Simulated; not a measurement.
## HfTe$_{2}$: single-point calculation

The run: single-point calculation of HfTe$_{2}$ (slab, 3 atoms in the cell). Method and program: DFT, PBE, plane waves, PAW.

The geometry comes from this level: r2SCAN.

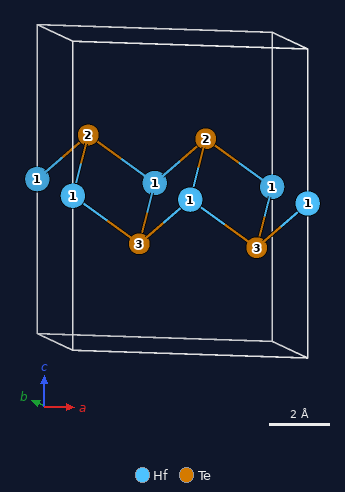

Fig. 1: The structure as given in the input (ball-and-stick view of the 2 × 1 repeat of the cell, with the vacuum cut short, seen slightly off an axis; atoms are numbered from 1 in the order of the input). Near neighbours in the crystal (not all of them lie inside the picture): Hf has 6 Te at 2.90 Å; Te has 3 Hf at 2.90 Å.

## The input
```yaml
crystal:
  lattice:
    - [4.0291920155, 0.0, 0.0]
    - [-2.0145960078, 3.4893826421, 0.0]
    - [0.0, 0.0, 31.3519144792]
  atoms:
    - { symbol: Hf, position: [0.0, 0.0, 0.2870638093] }
    - { symbol: Te, position: [0.3333333333, 0.6666666667, 0.3420470742] }
    - { symbol: Te, position: [0.6666666667, 0.3333333333, 0.2320805445] }
  periodic: [true, true, false]
kpoints:
  mp_grid: { grid: [6, 6, 1] }
hamiltonian:
  xc: pbe
scf:
  occupations: { method: fermi_dirac, width: 0.02 }
  n_extra_bands: 4
  mixing: { beta: -0.3 }
  max_iter: 57
output:
  forces: true
  stress: true
  eigenvalues: true
```

Machine: 4 CPU threads, shared host.

Launched with:
```bash
dft run input.yaml --threads 4 --pin off --max-ram 4608MiB --backend cpu --events-out ev --progress --plain --runs-dir out
```

## Log
```
Error: invalid value for `scf.mixing.beta`: must be finite and in (0, 1]; got -0.3
```

## Outcome

| quantity | value |
| --- | --- |
| outcome | refused by the program |

## What went wrong

Some settings of this run were drawn to be unusual or wrong. The program refused the input: “invalid value for `scf.mixing.beta`: must be finite and in (0, 1]; got -0.3”

The run behind this (3 atoms in its input) lasted 0.02 s of wall time on 4 threads (processor not recorded). The program was a development build.
